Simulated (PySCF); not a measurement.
## A study: CF4, SMILES `FC(F)(F)F`

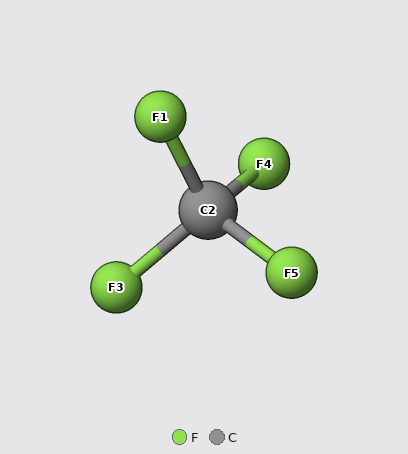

The molecule, with its atoms numbered as below. No frequency check shows the geometry to be a minimum.

Cartesian coordinates (Å):

```
F1      -0.7587    0.7135    0.8013
C2       0.0000    0.0000   -0.0001
F3      -0.7587   -0.7135   -0.8013
F4       0.7587    0.8013   -0.7135
F5       0.7587   -0.8013    0.7135
```

## 1. Bonding charge

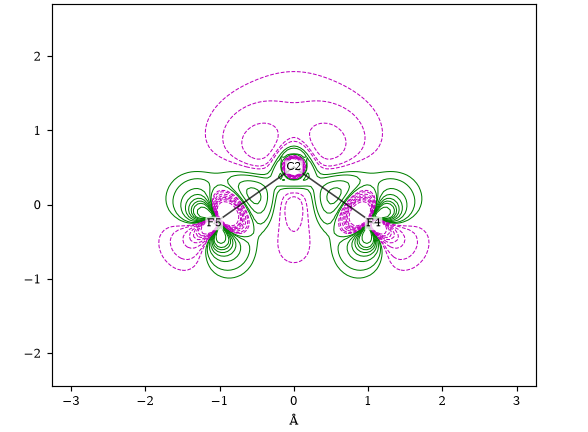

Deformation density (molecule less spherical, spin-averaged free atoms) in the plane of C2, F4 and F5; contours at ±0.05 to ±0.8 e/Å³; solid green lines: gain, dashed magenta lines: loss.

Method: PBE0/aug-cc-pVDZ; geometry: GFN2-xTB; program: PySCF.

Q: How much density has each bond in this plane gained at its critical point, relative to the free atoms?

A: C2–F4 and C2–F5: +0.18 e/Å³ at the bond critical point (bond length 1.31 Å). In all, 1.1 electrons gather in the regions of gain relative to the promolecule.

Q: Where do the Hirshfeld charges lie?

A: The highest Hirshfeld charge is on C2 (+0.33 e), the lowest on F1, F3, F4 and F5 (−0.08 e).

```tsv
atom	charge (e)
F1	−0.08
C2	+0.33
F3	−0.08
F4	−0.08
F5	−0.08
```

## 2. Bond critical points

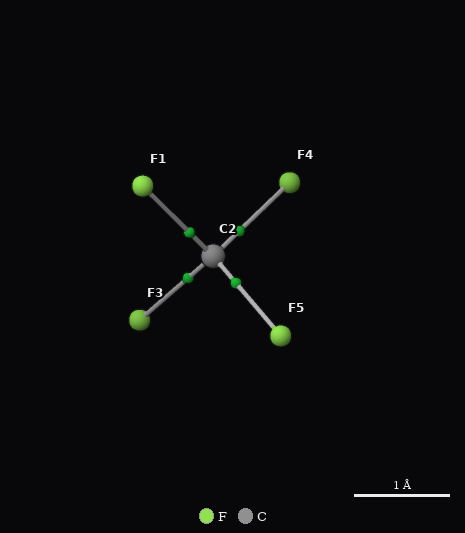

Molecular graph of the electron density (QTAIM): bond paths, bond critical points (green), ring points (magenta, if any); weak paths are dashed.

Q: How many critical points of each kind are there, and does the count close?

A: 5 nuclei, 4 bond, 0 ring and 0 cage critical points: 5 − 4 + 0 − 0 = 1, as the Poincaré–Hopf relation requires.

Q: Give the properties at the bond critical points.

A:
```json
{"bond": "C2–F4 (4 alike)", "length (Å)": "1.314", "ρ (a.u.)": "0.296", "∇²ρ (a.u.)": "−0.34", "ε": "0.00", "H (a.u.)": "−0.458"}
```

Q: What kind of interaction is C2–F4?

A: Shared-shell (covalent): ρ = 0.296, ∇²ρ = −0.34, H = −0.458 a.u.

## 3. Local ionisation energy

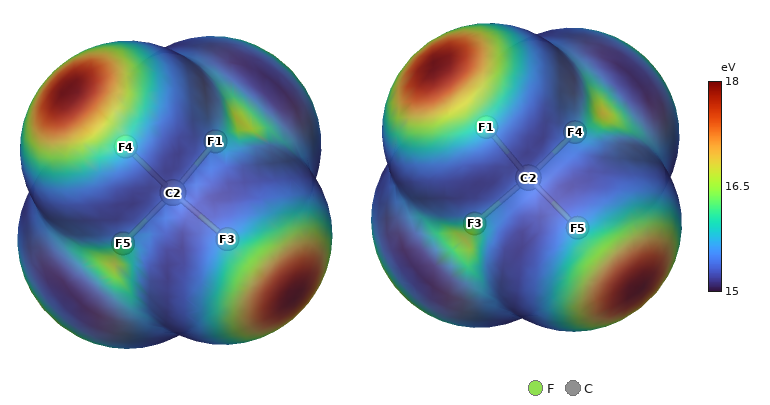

Average local ionisation energy on the surface of electron density 0.001 a.u. (back view left, front view right).

Q: Locate the minima of the map.

A: The lowest value is 15.1 eV, 1.7 Å from F5, and at like points elsewhere. For comparison, the highest occupied orbital lies at −12.6 eV.

## 4. Localised orbitals

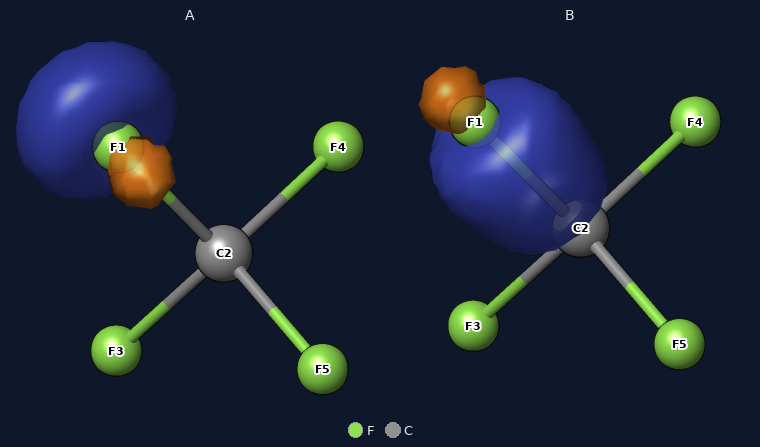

Foster–Boys orbitals, occupied; each surface holds about 70 % of the orbital's density. Energies are diagonal elements of the Fock matrix.

PySCF calculation, BLYP/def2-TZVP, gas phase; geometry: GFN2-xTB.

Q: What does each orbital represent in a Lewis picture?

A: By panel:
- A: lone pair on F1 (sp2.7-type) (F1 97 %; −16.1 eV)
- B: σ bond F1–C2 (F1 69 %, C2 30 %; −23.0 eV)

Q: How do all the valence pairs divide up?

A: 16 pairs: 12 lone pairs and 4 σ bonds.

Of two timed runs behind this (inputs of 5 atoms), the shorter took 6 s of wall time and the longer 10 s, on one thread of Arm Neoverse V2. The hosts were shared, so the times are rough.
